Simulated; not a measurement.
CH₄BFGe (SMILES C[B](F)[GeH])

The calculation's input:

```
crystal:
  periodic: [false, false, false]
  atoms:
    - symbol: C
      position_ang: [1.290721, -0.849245, 1.669972]
    - symbol: B
      position_ang: [1.289171, 0.663927, 1.251278]
    - symbol: F
      position_ang: [2.106847, 1.487239, 1.915810]
    - symbol: Ge
      position_ang: [0.094143, 1.359578, -0.338576]
    - symbol: H
      position_ang: [0.522209, -1.470032, 1.185741]
    - symbol: H
      position_ang: [1.179047, -0.937925, 2.764079]
    - symbol: H
      position_ang: [2.278233, -1.276955, 1.417788]
    - symbol: H
      position_ang: [-1.060876, 1.570603, 0.748096]
basis:
  gaussian:
    orbitals: def2-TZVPD
hamiltonian:
  xc: pbe0
output:
  forces: true
  orbitals: {seedname: orbitals}
```

Run with:

```sh
dft run input.yaml --threads 2 --pin off --max-ram 4350MiB --events-out events.jsonl --progress --plain --runs-dir runs
```

Geometry: PBE0-D3(BJ)/def2-SVP.

The calculation used isolated molecule in a Gaussian basis; Kohn-Sham density functional theory, functional PBE0.

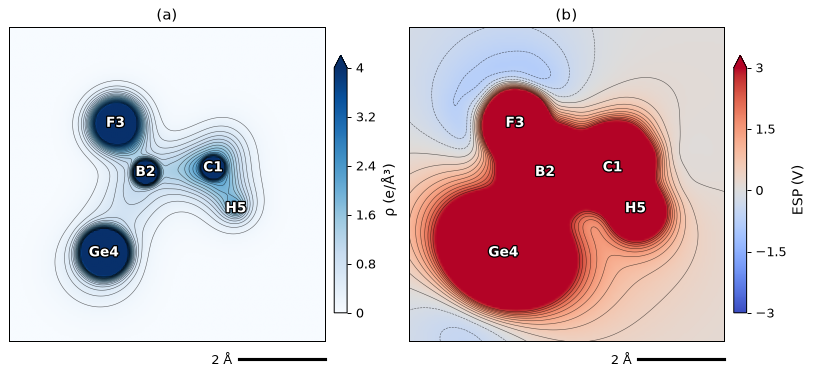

Figure 1. (a) electron density; (b) molecular electrostatic potential on the plane of atoms F3, B2 and Ge4.

Question: Describe what can be read from this map.

Answer: The section cuts through C, B, F, Ge and H sites. B–F (1.34 Å): ρ is about 2.1 e/Å³ halfway. C–B (1.57 Å): ρ at the midpoint is about 1.4 e/Å³. Ge–B (2.11 Å): ρ at the midpoint is about 0.74 e/Å³. C–H (1.10 Å): ρ at the midpoint is about 1.9 e/Å³. In this plane, outside the dense part of the molecule, the potential is most negative (−0.8 V) near F3.

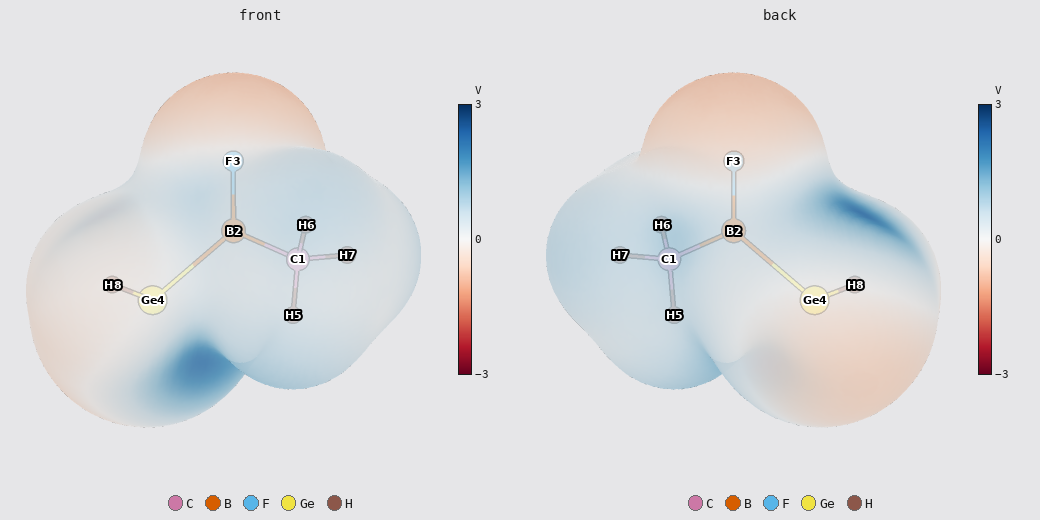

Figure 2. The electrostatic potential painted on the density surface at 0.001 e/bohr³, seen from the front and from behind; the colour scale runs from red (negative) to blue (positive).

Question: Which sites attract a positive test charge, and which a negative one?

Answer: A positive charge is drawn to the negative regions and a negative charge to the positive ones. The most negative region (about −0.7 V) lies over F3, the most positive (about +2.1 V) over Ge4.

Question: What dipole moment does the calculation give?

Answer: Its dipole moment is 1.11 D.

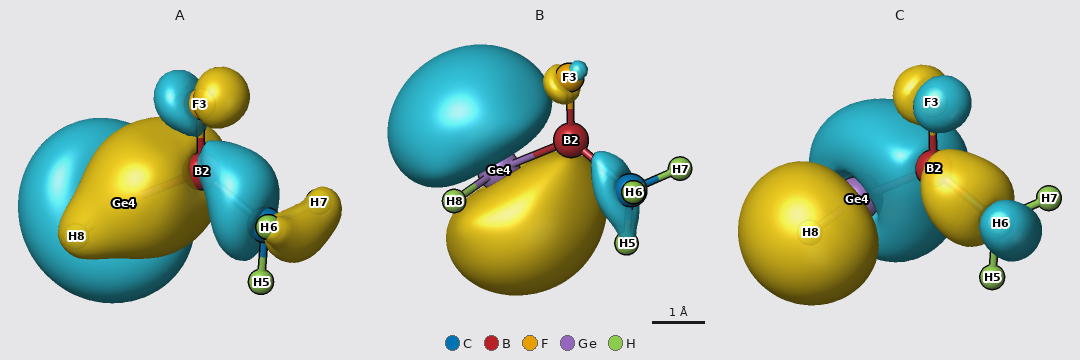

Figure 3. Three frontier orbitals at ±0.08 Å⁻³ᐟ² (yellow and cyan are the two phases), in no order.

Question: Which picture is the HOMO−1, the HOMO and the LUMO?

Answer: C is the HOMO−1 (−8.02 eV). Its weight (Hirshfeld) is mainly on Ge4 (about 50 %), H8 (about 30 %) and B2 (about 10 %). A is the HOMO (−6.37 eV). By Hirshfeld shares it lies mainly on Ge4 (about 60 %), B2 (about 20 %) and C1 (about 5 %). B is the LUMO (−2.96 eV). Its weight (Hirshfeld) is mainly on Ge4 (about 85 %).

Question: What is the HOMO–LUMO gap?

Answer: 3.41 eV between the orbital energies.

Time and hardware: the run behind this (8 atoms in its input) took 6.3 s on 2 threads of Arm Neoverse V2. The host was shared, so the time is rough. The program was a development build.
